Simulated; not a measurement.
## Electronic structure of ClH$_{6}$NOSSi$_{2}$ (SMILES N[SiH](O)[SiH](S)Cl) in real space

```xyz
12

N    -1.5921    0.3565    0.3217
Si   -0.0446    1.0262   -0.0840
O     0.7782    1.8567    1.1051
Si    1.1822   -0.9054   -0.5641
S    -0.0652   -2.2584   -1.6394
Cl    1.6136   -1.5631    1.3976
H    -1.6534   -0.3012    1.0938
H    -2.4195    0.9439    0.2919
H    -0.2687    1.9833   -1.1965
H     1.2321    1.2928    1.7427
H     2.4935   -0.8461   -1.2645
H    -1.1790   -1.6402   -1.1704
```

Level of theory: RKS PBE0-D4/def2-SVP.

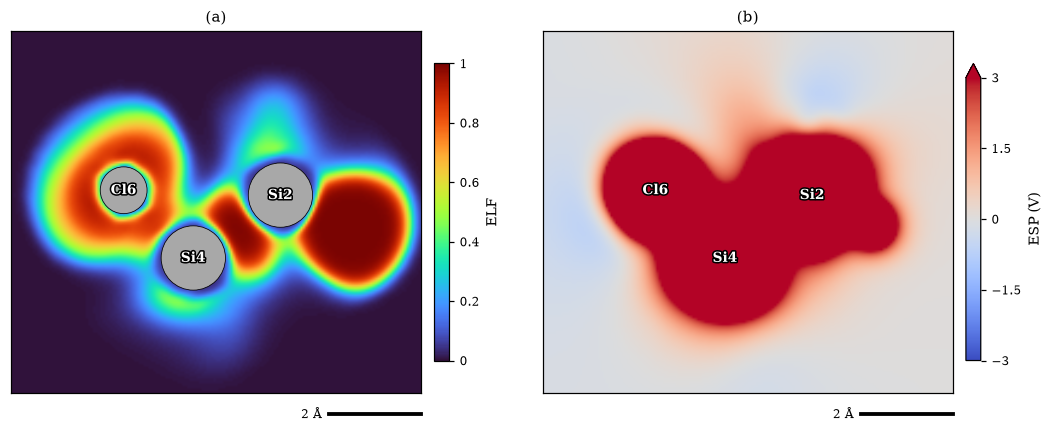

Figure 1. (a) ELF; (b) electrostatic potential on the plane of atoms Si2, Si4 and Cl6. Grey discs cover the atomic cores in the ELF map.

Read the bonding off the picture.

Answer. Atoms in the plane: Si and Cl. Si–Cl (2.11 Å): the ELF peaks at about 0.85 between the atoms; a shared but strongly polarised pair. Si–Si (2.34 Å): the ELF peaks at about 1 between the atoms (a shared electron pair). The ELF also peaks beside Cl6, away from the bonds: lone-pair regions. In this plane, outside the dense part of the molecule, the potential is most negative (−0.6 V) near O3, which lies off the plane.

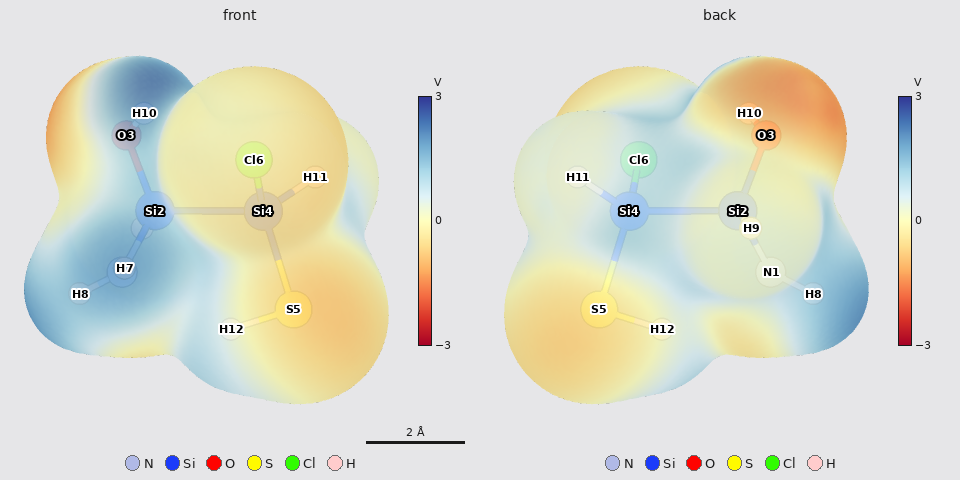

Figure 2. The molecular electrostatic potential painted on the density surface at 0.002 e/bohr³, seen from the front and from behind; red is negative and blue positive.

Describe the electrostatic potential map.

Answer. The most negative region (about −1.4 V) lies over O3, the most positive (about +2.1 V) over H10. O3 is a likely acceptor of a hydrogen bond.

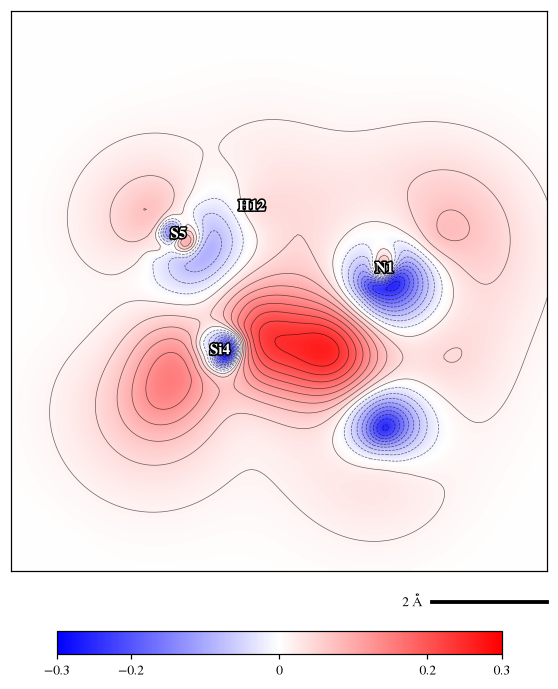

Figure 3. The LUMO on the plane of atoms Si4, S5 and H12 (values in Å⁻³ᐟ²; the overall sign is arbitrary).

Where does this orbital lie, and at what energy?

Answer. Its weight (Hirshfeld) is mainly on Si4 (about 35 %), Si2 (about 20 %), Cl6 (about 15 %) and S5 (about 10 %). Its energy is −0.29 eV.

Timing: the PBE0-D4/def2-SVP relaxation behind this (12 atoms in its input) took 2.5 min of wall time on 2 threads of Intel Xeon Platinum 8488C (Sapphire Rapids), with a peak memory of 0.36 GiB. Command: `dft run input.yaml --threads 2 --pin off --max-ram 3072MiB --backend cpu --events-out ev --progress --plain --runs-dir out`. The host was shared with other jobs. The program was a development build.
